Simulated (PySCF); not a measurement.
CH10B2O2Si2 (SMILES C[SiH2]BOBO[SiH3])

Input

```
{"job": {"kind": "nmr", "xc": "PBE0", "basis": "pcSseg-1"}, "charge": 0, "multiplicity": 1}
C     -2.129548     0.852925     0.391718
Si    -1.684877    -0.882921     1.044773
B     -0.350807    -1.736676    -0.146774
O      0.286732    -0.992941    -1.013742
B      0.960005    -0.004112    -1.563216
O      1.919442     0.637726    -0.873046
Si     2.628207     0.797163     0.571043
H     -2.747132     0.788943    -0.500737
H     -2.673213     1.442509     1.123176
H     -1.229938     1.402790     0.122889
H     -1.186340    -0.693838     2.424974
H     -2.957833    -1.608736     1.228055
H     -0.067840    -2.888353    -0.119916
H      0.739504     0.323542    -2.674064
H      4.043788     0.543922     0.308398
H      2.340465     2.175508     0.965632
H      2.102388    -0.145422     1.566506
```

Run with:

```sh
OMP_NUM_THREADS=1 python probes_run.py task.json out
```

Geometry: GFN2-xTB.

All numbers below come from PBE0/pcSseg-1, SCF density, gas phase, non-relativistic (PySCF 2.14.0).

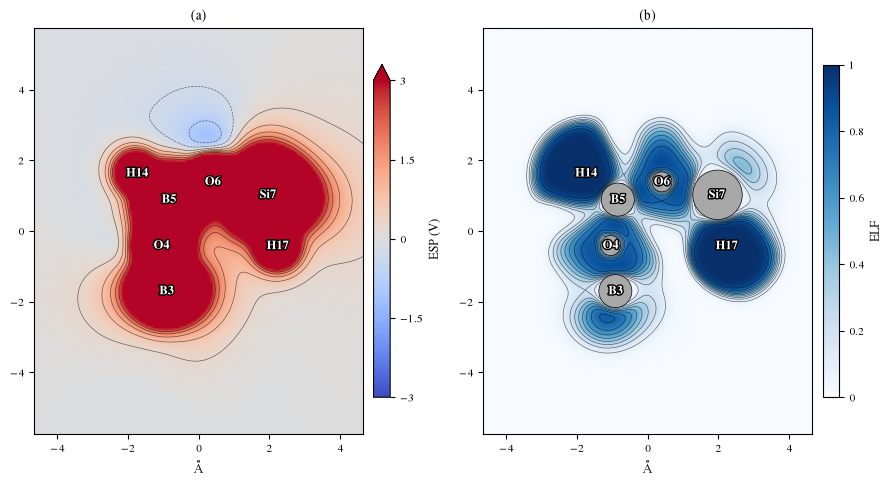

Figure 1. (a) electrostatic potential; (b) electron localisation function on the plane of atoms O6, Si7 and H17. Grey discs cover the atomic cores in the ELF map.

**What does the map show?**

- The section cuts through B, O, Si and H sites.
- B–O (1.31 Å): the ELF peaks at about 0.90 between the atoms, as expected for a short, strongly polar bond.
- Si–O (1.62 Å): the ELF peaks at about 0.85 between the atoms: a short, strongly polar bond.
- B–H (1.18 Å): the ELF climbs to about 1 towards the hydrogen, as it does in any bond to H: a covalent bond by its length.
- Si–H (1.47 Å): the ELF climbs to about 1 towards the hydrogen.
- The ELF also peaks beside O6, away from the bonds: lone-pair regions.
- In this plane, outside the dense part of the molecule, the potential is most negative (−1.1 V) near O6.

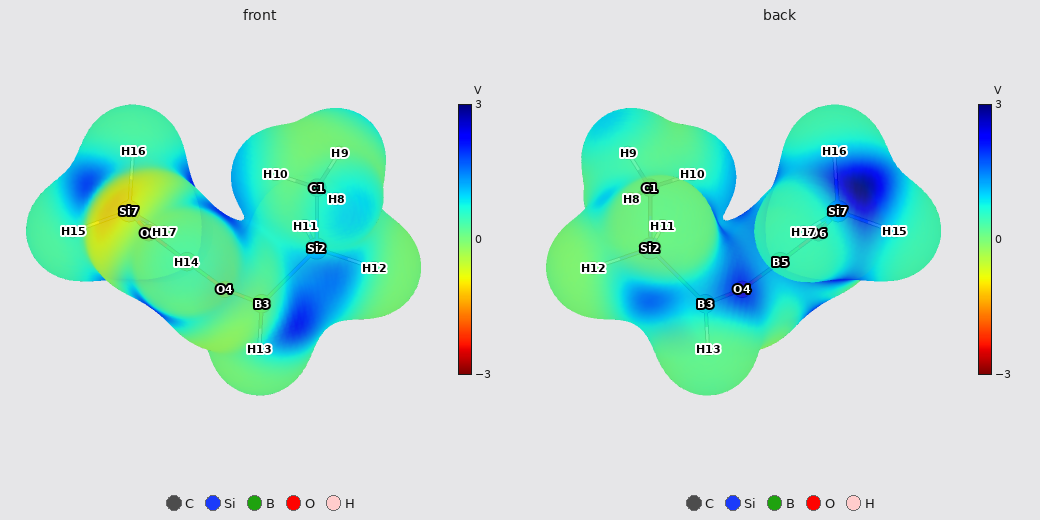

Figure 2. The molecular electrostatic potential painted on the density surface at 0.004 e/bohr³, seen from the front and from behind; the colour scale runs from red (negative) to blue (positive).

**Where is the surface potential most negative and most positive?**

The most negative region (about −0.9 V, or −21 kcal/mol for a unit charge) lies over O6, the most positive (about +2.6 V, or +60 kcal/mol for a unit charge) over Si7.

**How polar is the molecule by this calculation?**

Its dipole moment is 0.68 D.

Run time: the PBE0/pcSseg-1 NMR shielding run behind this (17 atoms in its input) took 72 s of wall time on one thread of Arm Neoverse N1, with a peak memory of 0.83 GiB. The host was shared with other jobs, which can slow a run.
